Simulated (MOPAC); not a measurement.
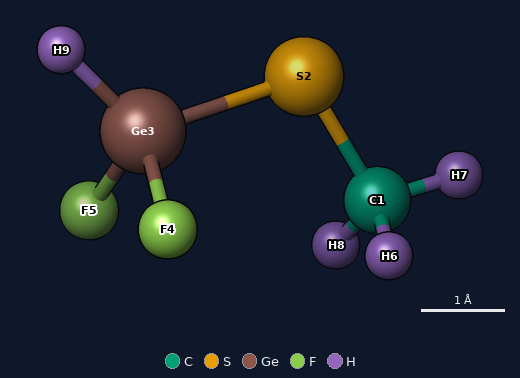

The input geometry (ball-and-stick view, seen at a tilt; atoms are numbered from 1 in the order of the input). Sticks mark near contacts.

## Run report: CH₄F₂GeS, frequency calculation (part 1 of 2)

System: CH₄F₂GeS, SMILES C[S][GeH]([F])[F].
Method: PM6, closed shell (MOPAC 23.2.5).

The geometry was optimised with PM6.

### Input file (run.mop)
```
PM6 THERMO(298,398,100) FORCE AUX(PRECISION=6) T=10M THREADS=1
CH4F2GeS

C     -1.032773 1    -0.582582 1    -1.136100 1
S     -0.274557 1    -1.040786 1     0.440332 1
Ge     1.535225 1     0.160951 1     0.599241 1
F      1.037350 1     1.807583 1     0.368509 1
F      2.436472 1    -0.139894 1    -0.853249 1
H     -1.315025 1     0.478112 1    -1.165227 1
H     -1.946389 1    -1.183468 1    -1.250792 1
H     -0.374783 1    -0.795219 1    -1.988950 1
H      2.405121 1     0.039069 1     1.788757 1
```

Machine: 1 thread of Intel Xeon @ 2.90GHz (Ice Lake), 64 GiB of memory available, shared host.

Launched with:
```bash
mopac run.mop
```

### What the program printed
```
MOPAC v23.2.5
PM6 CALCULATION RESULTS

 *  PM6        - The PM6 Hamiltonian to be used
 *  FORCE      - FORCE CALCULATION SPECIFIED
 *  THREADS=1  - MULTI-THREADING NOT USED
 *  AUX        - OUTPUT AUXILIARY INFORMATION
 *  THERMO     - THERMODYNAMIC QUANTITIES TO BE CALCULATED
PM6 THERMO(298,398,100) FORCE AUX(PRECISION=6) T=10M THREADS=1
 CH4F2GeS

   ATOM   CHEMICAL          X               Y               Z
  NUMBER   SYMBOL      (ANGSTROMS)     (ANGSTROMS)     (ANGSTROMS)

     1       C         -1.03277300  *  -0.58258200  *  -1.13610000  *
     2       S         -0.27455700  *  -1.04078600  *   0.44033200  *
     3      Ge          1.53522500  *   0.16095100  *   0.59924100  *
     4       F          1.03735000  *   1.80758300  *   0.36850900  *
     5       F          2.43647200  *  -0.13989400  *  -0.85324900  *
     6       H         -1.31502500  *   0.47811200  *  -1.16522700  *
     7       H         -1.94638900  *  -1.18346800  *  -1.25079200  *
     8       H         -0.37478300  *  -0.79521900  *  -1.98895000  *
     9       H          2.40512100  *   0.03906900  *   1.78875700  *

          CARTESIAN COORDINATES

    NO.       ATOM           X           Y           Z

     1         C         -1.0328     -0.5826     -1.1361
     2         S         -0.2746     -1.0408      0.4403
     3        Ge          1.5352      0.1610      0.5992
     4         F          1.0373      1.8076      0.3685
     5         F          2.4365     -0.1399     -0.8532
     6         H         -1.3150      0.4781     -1.1652
     7         H         -1.9464     -1.1835     -1.2508
     8         H         -0.3748     -0.7952     -1.9889
     9         H          2.4051      0.0391      1.7888

           Empirical Formula: C H4 S Ge F2  =     9 atoms

      MOLECULAR POINT GROUP   :   Cs

      RHF CALCULATION, NO. OF DOUBLY OCCUPIED LEVELS = 16

          HEAT OF FORMATION =    -150.099815 KCALS/MOLE

          CARTESIAN COORDINATE DERIVATIVES

   NUMBER  ATOM         X            Y            Z

     1       C     -0.001313     0.007041    -0.005611
     2       S     -0.011417    -0.021046    -0.007980
     3      Ge      0.002594     0.020521     0.011151
     4       F     -0.014831     0.000481    -0.013277
     5       F      0.002050    -0.020385     0.009333
     6       H     -0.008239    -0.015816    -0.000098
     7       H      0.017711     0.026941    -0.008027
     8       H     -0.000594     0.001100     0.022179
     9       H      0.014040     0.001163    -0.007669

 DIPOLE           X         Y         Z       TOTAL
 POINT-CHG.     2.755    -1.109     0.028     2.970
 HYBRID        -1.240    -0.165    -0.006     1.251
 SUM            1.515    -1.273     0.023     1.979

          GRADIENT NORM =   0.06594

          MOLECULAR WEIGHT =  158.69

          ROTATIONAL CONSTANTS IN CM(-1)

          A =    0.12851119   B =    0.05966555   C =    0.05769610

           PRINCIPAL MOMENTS OF INERTIA IN UNITS OF 10**(-40)*GRAM-CM**2

          A =      217.8235   B =      469.1610   C =      485.1758

          ORIENTATION OF MOLECULE IN FORCE CALCULATION

    NO.       ATOM         X         Y         Z

     1          C      -1.8594   -1.6502    0.0014
     2          S      -0.0511   -1.6502    0.0014
     3         Ge       0.5418    0.4459    0.0014
     4          F      -0.2854    1.1765    1.3410
     5          F      -0.2703    1.1711   -1.3502
     6          H      -2.2719   -1.1712    0.8992
     7          H      -2.1902   -2.6986   -0.0103
     8          H      -2.2731   -1.1516   -0.8850
     9          H       1.9744    0.8120    0.0082

    FIRST DERIVATIVES WILL BE USED IN THE CALCULATION OF SECOND DERIVATIVES

          ESTIMATED TIME TO COMPLETE CALCULATION =        0.21 SECONDS

    FOR POINT-GROUP Cs   THERE ARE   2 UNIQUE SYMMETRY FUNCTIONS.

 STEP:   1 TIME =     0.01 SECS, INTEGRAL =      0.01 TIME LEFT:    599.99
 STEP:   2 TIME =     0.00 SECS, INTEGRAL =      0.01 TIME LEFT:    599.99
 STEP:   3 TIME =     0.01 SECS, INTEGRAL =      0.02 TIME LEFT:    599.98
 STEP:   4 TIME =     0.00 SECS, INTEGRAL =      0.02 TIME LEFT:    599.98
 STEP:   5 TIME =     0.01 SECS, INTEGRAL =      0.03 TIME LEFT:    599.97
 STEP:   6 TIME =     0.00 SECS, INTEGRAL =      0.04 TIME LEFT:    599.96
 STEP:   7 TIME =     0.01 SECS, INTEGRAL =      0.04 TIME LEFT:    599.96
 STEP:   8 TIME =     0.01 SECS, INTEGRAL =      0.05 TIME LEFT:    599.95
 STEP:   9 TIME =     0.00 SECS, INTEGRAL =      0.05 TIME LEFT:    599.95
 STEP:  10 TIME =     0.00 SECS, INTEGRAL =      0.06 TIME LEFT:    599.94
 STEP:  11 TIME =     0.01 SECS, INTEGRAL =      0.07 TIME LEFT:    599.93
 STEP:  12 TIME =     0.00 SECS, INTEGRAL =      0.07 TIME LEFT:    599.93
 STEP:  13                       INTEGRAL =      0.07 TIME LEFT:    599.93
 STEP:  14                       INTEGRAL =      0.07 TIME LEFT:    599.93
 STEP:  15                       INTEGRAL =      0.07 TIME LEFT:    599.93
 STEP:  16 TIME =     0.00 SECS, INTEGRAL =      0.07 TIME LEFT:    599.93
 STEP:  17 TIME =     0.01 SECS, INTEGRAL =      0.08 TIME LEFT:    599.92
 STEP:  18 TIME =     0.00 SECS, INTEGRAL =      0.09 TIME LEFT:    599.91
 STEP:  19 TIME =     0.01 SECS, INTEGRAL =      0.09 TIME LEFT:    599.91
 STEP:  20 TIME =     0.00 SECS, INTEGRAL =      0.10 TIME LEFT:    599.90
 STEP:  21 TIME =     0.00 SECS, INTEGRAL =      0.10 TIME LEFT:    599.90
 STEP:  22                       INTEGRAL =      0.10 TIME LEFT:    599.90
 STEP:  23                       INTEGRAL =      0.10 TIME LEFT:    599.90
 STEP:  24                       INTEGRAL =      0.10 TIME LEFT:    599.90
 STEP:  25 TIME =     0.01 SECS, INTEGRAL =      0.11 TIME LEFT:    599.89
 STEP:  26 TIME =     0.00 SECS, INTEGRAL =      0.11 TIME LEFT:    599.89
 STEP:  27 TIME =     0.00 SECS, INTEGRAL =      0.12 TIME LEFT:    599.88

(To convert to Hartree/Bohr^2, multiply by (10^(-21) x N x a0^2)/(4.184 x 627.51) =  0.0642)

           FORCE MATRIX IN MILLIDYNES/ANGSTROM

                  C  1       S  2      Ge  3       F  4       F  5       H  6
 ------------------------------------------------------------------------------
     C    1   9.414944
     S    2   2.213863   4.831566
    Ge    3   0.194122   2.239798   7.978351
     F    4   0.049964   0.189414   3.415985   3.742246
     F    5   0.049778   0.188911   3.415565   0.159120   3.742246
     H    6   3.501665   0.571612   0.066235   0.019149   0.011237   4.155123
     H    7   3.491861   0.560306   0.050451   0.009052   0.009062   0.428767
     H    8   3.501145   0.571058   0.066922   0.011274   0.018897   0.429403
     H    9   0.049541   0.147654   3.098760   0.227006   0.226856   0.007940

                  H  7       H  8       H  9
 ------------------------------------------
     H    7   4.154491
     H    8   0.428919   4.155123
     H    9   0.009570   0.007924   3.382090

          HEAT OF FORMATION =    -150.099815 KCALS/MOLE

          ZERO POINT ENERGY      29.215 KCAL/MOL

         NOTE: SYSTEM IS NOT A GROUND STATE, THEREFORE ZERO POINT
         ENERGY IS NOT MEANINGFULL. ZERO POINT ENERGY PRINTED
         DOES NOT INCLUDE THE  1 IMAGINARY FREQUENCIES

           NORMAL COORDINATE ANALYSIS (Total motion = 1 Angstrom)

   Root No.       1         2         3         4         5         6         7         8

                 1 A"      2 A"      1 A'      3 A"      2 A'      3 A'      4 A'      5 A'

                -198.2      92.0      96.1     127.6     171.0     225.6     430.8     590.3

           1    0.0002   -0.0047    0.0121    0.0024   -0.0283   -0.0613    0.0739   -0.0091
           2   -0.0001   -0.0127    0.1341   -0.0006   -0.0730   -0.1042    0.0238   -0.0053
           3   -0.0079    0.1377    0.0133   -0.0365    0.0017    0.0006    0.0017    0.0007
           4   -0.0000   -0.0000    0.0182   -0.0030   -0.0304   -0.0625    0.0394   -0.0072
           5    0.0000   -0.0016    0.0089    0.0024    0.0460    0.0522    0.2619   -0.0032
           6   -0.0009   -0.0456   -0.0050    0.1554   -0.0015   -0.0016   -0.0016   -0.0008
           7    0.0001   -0.0018    0.0153    0.0016   -0.0266    0.0656   -0.0385    0.0220
           8   -0.0000   -0.0006    0.0072   -0.0003    0.0456    0.0203   -0.1097   -0.0306
           9   -0.0012    0.0004    0.0004   -0.0637   -0.0017    0.0014    0.0005    0.0009
          10    0.0045   -0.0710   -0.0559   -0.0314    0.0842   -0.0497    0.0116   -0.0288
          11   -0.0088   -0.0343   -0.0836   -0.1697   -0.0933   -0.0389   -0.0119    0.0461
          12    0.0069   -0.0243    0.0080    0.0112    0.1493   -0.0426   -0.0233    0.0614
          13   -0.0049    0.0816   -0.0410    0.0282    0.0913   -0.0518    0.0119   -0.0275
          14    0.0090    0.0504   -0.0762    0.1672   -0.0986   -0.0395   -0.0130    0.0455
          15    0.0065   -0.0188   -0.0125    0.0071   -0.1418    0.0393    0.0226   -0.0630
          16   -0.0279    0.0658    0.0484   -0.0744   -0.0582   -0.1024   -0.0237   -0.0218
          17    0.2770    0.0098    0.1745   -0.0606   -0.1092   -0.1467   -0.0546   -0.0132
          18   -0.1778    0.1589    0.0106   -0.0381    0.0061    0.0035    0.0002    0.0004
          19   -0.0087    0.0017   -0.0638    0.0055    0.0527    0.0558    0.2679    0.0162
          20    0.0043   -0.0146    0.1595   -0.0021   -0.0999   -0.1426   -0.0434   -0.0153
          21    0.3012    0.2032    0.0180   -0.1415    0.0048    0.0047    0.0084    0.0015
          22    0.0377   -0.0824    0.0316    0.0793   -0.0591   -0.1020   -0.0225   -0.0231
          23   -0.2821   -0.0430    0.1688    0.0593   -0.1096   -0.1472   -0.0555   -0.0125
          24   -0.1678    0.1542    0.0208   -0.0355   -0.0030   -0.0036   -0.0012    0.0013
          25    0.0001   -0.0011   -0.0132    0.0006   -0.0274    0.0544   -0.0293   -0.1579
          26   -0.0001   -0.0099    0.1106    0.0023    0.0552    0.0365   -0.0881    0.6871
          27   -0.0038    0.0772    0.0054   -0.0513   -0.0025    0.0007    0.0011   -0.0158

   Root No.       9        10        11        12        13        14        15        16

                 4 A"      6 A'      5 A"      7 A'      6 A"      8 A'      9 A'      7 A"

                 617.1     656.0     680.3     744.3     908.5     934.3    1204.2    1223.7

           1   -0.0002   -0.0269   -0.0002    0.2737   -0.0017   -0.0134    0.0101    0.0012
           2    0.0002   -0.0017   -0.0000    0.0200    0.0009    0.0664   -0.0461   -0.0007
           3   -0.0017   -0.0021    0.0024    0.0052    0.0659   -0.0012    0.0009   -0.0387
           4   -0.0003    0.0031    0.0000   -0.1198    0.0004    0.0050   -0.0010    0.0001
           5    0.0000   -0.0028    0.0000   -0.0139   -0.0002   -0.0172   -0.0006   -0.0000
           6    0.0032    0.0013    0.0023   -0.0027   -0.0116    0.0002   -0.0000   -0.0009
           7    0.0017   -0.0287   -0.0008   -0.0013   -0.0000   -0.0003   -0.0002   -0.0000
           8   -0.0009    0.0153    0.0004    0.0056    0.0000    0.0013    0.0003    0.0000
           9   -0.0578   -0.0007    0.0268    0.0006   -0.0009   -0.0001    0.0000   -0.0001
          10   -0.0386    0.0673    0.0659    0.0028    0.0005   -0.0000    0.0009    0.0003
          11    0.0510   -0.0420   -0.0403   -0.0050    0.0008    0.0004    0.0004   -0.0000
          12    0.0878   -0.0940   -0.0718   -0.0094    0.0007    0.0006   -0.0000    0.0002
          13    0.0338    0.0658   -0.0614    0.0063   -0.0006   -0.0006    0.0010   -0.0005
          14   -0.0483   -0.0414    0.0380   -0.0056   -0.0008    0.0008    0.0005    0.0000
          15    0.0913    0.0967   -0.0762    0.0080    0.0008   -0.0002    0.0001    0.0002
          16    0.0094   -0.0265    0.0004    0.1399   -0.3535   -0.1952   -0.1158   -0.1460
          17   -0.0002   -0.0065   -0.0004   -0.0396   -0.0121   -0.1192    0.2970   -0.2244
          18    0.0050   -0.0013    0.0026   -0.0069   -0.1204    0.0019   -0.2370    0.0374
          19   -0.0004   -0.0026   -0.0001    0.2088    0.0050    0.4183    0.1376   -0.0117
          20    0.0003   -0.0086   -0.0000    0.0084   -0.0025   -0.0965   -0.0653    0.0059
          21    0.0027   -0.0011    0.0025    0.0034   -0.1660    0.0136    0.0043    0.4177
          22   -0.0101   -0.0241   -0.0008    0.1414    0.3600   -0.1953   -0.1292    0.1437
          23    0.0009   -0.0078    0.0004   -0.0400    0.0086   -0.1191    0.3031    0.2259
          24    0.0045   -0.0044    0.0025    0.0102   -0.1003   -0.0090    0.2210    0.0397
          25   -0.0201   -0.1661   -0.0218   -0.0176   -0.0002    0.0065    0.0011   -0.0000
          26    0.0107    0.6043    0.0119    0.0725    0.0002   -0.0232   -0.0026    0.0001
          27    0.6950   -0.0135    0.7498    0.0016    0.0055    0.0002    0.0001   -0.0004

   Root No.      17        18        19        20        21

                10 A'     11 A'      8 A"     12 A'     13 A'

                1281.2    2393.7    2646.4    2663.1    2750.1

           1   -0.0489   -0.0004    0.0016    0.0059   -0.0227
           2   -0.0062   -0.0005   -0.0008   -0.0476   -0.0081
           3   -0.0016    0.0003   -0.0577    0.0010   -0.0006
           4   -0.0079   -0.0005   -0.0000   -0.0002   -0.0015
           5   -0.0007   -0.0007   -0.0000   -0.0006   -0.0001
           6   -0.0003   -0.0000   -0.0005   -0.0001    0.0002
           7   -0.0003   -0.0122    0.0000   -0.0000    0.0000
           8   -0.0001   -0.0029   -0.0000    0.0001   -0.0001
           9    0.0001   -0.0004    0.0001   -0.0001    0.0000
          10   -0.0003   -0.0010   -0.0000    0.0003   -0.0003
          11    0.0000   -0.0000    0.0001   -0.0000    0.0002
          12    0.0002    0.0007   -0.0002    0.0001   -0.0001
          13   -0.0000   -0.0015    0.0001   -0.0001    0.0001
          14    0.0001    0.0000   -0.0001    0.0002   -0.0002
          15   -0.0002   -0.0006   -0.0002    0.0002   -0.0003
          16    0.2826    0.0002   -0.1865   -0.1082    0.1071
          17    0.1043    0.0012    0.2155    0.1046   -0.1354
          18    0.0875    0.0033    0.3571    0.2284   -0.2356
          19    0.2931   -0.0015    0.0007    0.1358    0.1171
          20   -0.1070   -0.0013   -0.0005    0.3794    0.3691
          21    0.0097    0.0004   -0.0269   -0.0015   -0.0020
          22    0.2874    0.0000    0.1656   -0.0950    0.0935
          23    0.1020    0.0011   -0.2050    0.0978   -0.1286
          24   -0.0747   -0.0025    0.3736   -0.2364    0.2447
          25   -0.0016    0.9464    0.0000   -0.0010    0.0019
          26    0.0013    0.2327   -0.0000   -0.0008    0.0017
          27    0.0002    0.0234   -0.0002   -0.0003    0.0002

           MASS-WEIGHTED COORDINATE ANALYSIS (NORMAL COORDINATES)

   Root No.       1         2         3         4         5         6         7         8

                 1 A"      2 A"      1 A'      3 A"      2 A'      3 A'      4 A'      5 A'

                -198.2      92.0      96.1     127.6     171.0     225.6     430.8     590.3

           1    0.0011   -0.0191    0.0503    0.0056   -0.0717   -0.2080    0.1384   -0.0337
           2   -0.0009   -0.0521    0.5557   -0.0013   -0.1849   -0.3534    0.0445   -0.0199
           3   -0.0487    0.5630    0.0553   -0.0845    0.0043    0.0021    0.0031    0.0025
           4   -0.0004   -0.0003    0.1229   -0.0114   -0.1257   -0.3464    0.1207   -0.0438
           5    0.0003   -0.0109    0.0603    0.0092    0.1905    0.2895    0.8014   -0.0193
           6   -0.0086   -0.3047   -0.0340    0.5872   -0.0063   -0.0086   -0.0050   -0.0051
           7    0.0009   -0.0178    0.1559    0.0093   -0.1655    0.5473   -0.1771    0.2015
           8   -0.0003   -0.0059    0.0733   -0.0018    0.2843    0.1690   -0.5052   -0.2804
           9   -0.0174    0.0039    0.0043   -0.3621   -0.0103    0.0115    0.0025    0.0079
          10    0.0351   -0.3650   -0.2915   -0.0914    0.2682   -0.2122    0.0273   -0.1350
          11   -0.0683   -0.1764   -0.4359   -0.4936   -0.2974   -0.1662   -0.0281    0.2157
          12    0.0537   -0.1249    0.0418    0.0326    0.4759   -0.1817   -0.0550    0.2874
          13   -0.0376    0.4198   -0.2139    0.0819    0.2911   -0.2211    0.0281   -0.1288
          14    0.0695    0.2593   -0.3972    0.4863   -0.3142   -0.1686   -0.0306    0.2128
          15    0.0500   -0.0965   -0.0652    0.0207   -0.4519    0.1676    0.0531   -0.2952
          16   -0.0497    0.0780    0.0581   -0.0498   -0.0427   -0.1007   -0.0129   -0.0235
          17    0.4931    0.0116    0.2095   -0.0406   -0.0802   -0.1442   -0.0296   -0.0143
          18   -0.3166    0.1882    0.0128   -0.0256    0.0045    0.0034    0.0001    0.0005
          19   -0.0154    0.0021   -0.0765    0.0037    0.0387    0.0549    0.1454    0.0175
          20    0.0077   -0.0172    0.1915   -0.0014   -0.0733   -0.1402   -0.0236   -0.0165
          21    0.5361    0.2407    0.0217   -0.0948    0.0035    0.0046    0.0046    0.0016
          22    0.0671   -0.0976    0.0379    0.0531   -0.0434   -0.1002   -0.0122   -0.0249
          23   -0.5023   -0.0509    0.2026    0.0397   -0.0805   -0.1446   -0.0301   -0.0135
          24   -0.2988    0.1827    0.0250   -0.0238   -0.0022   -0.0035   -0.0006    0.0014
          25    0.0003   -0.0013   -0.0158    0.0004   -0.0201    0.0535   -0.0159   -0.1702
          26   -0.0002   -0.0118    0.1328    0.0015    0.0405    0.0358   -0.0478    0.7410
          27   -0.0067    0.0915    0.0065   -0.0344   -0.0018    0.0007    0.0006   -0.0171

   Root No.       9        10        11        12        13        14        15        16

                 4 A"      6 A'      5 A"      7 A'      6 A"      8 A'      9 A'      7 A"

                 617.1     656.0     680.3     744.3     908.5     934.3    1204.2    1223.7
```

Time and hardware: the MOPAC run behind this (9 atoms in its input) took 0.16 s (wall time) on one thread of Intel Xeon Platinum 8375C (Ice Lake). The machine was shared, so the time is rough.
